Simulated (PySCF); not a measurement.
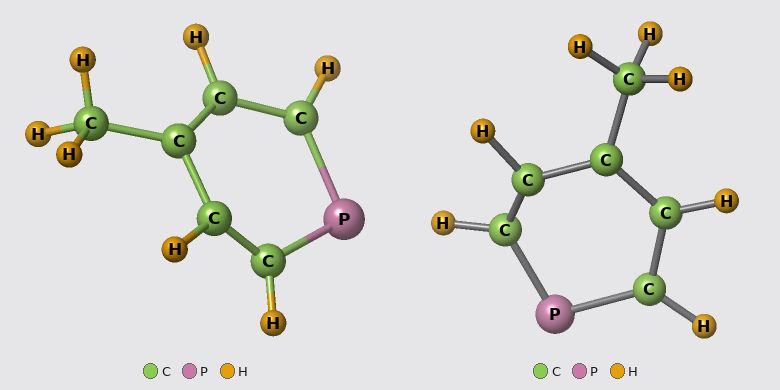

Two views of one molecule.

Geometry: a frame of a GFN2-xTB molecular-dynamics simulation, not a minimum.

> Give the formula.

C₆H₇P, 14 atoms: 6 carbon, 7 hydrogen and 1 phosphorus.

> How many bonds of each kind are drawn?

7 C–H, 5 C–C, 2 C–P.

Time and hardware: the PBE0/pcSseg-1 NMR shielding run behind this (14 atoms in its input) needed 77 s (wall time) on one thread (processor not recorded).
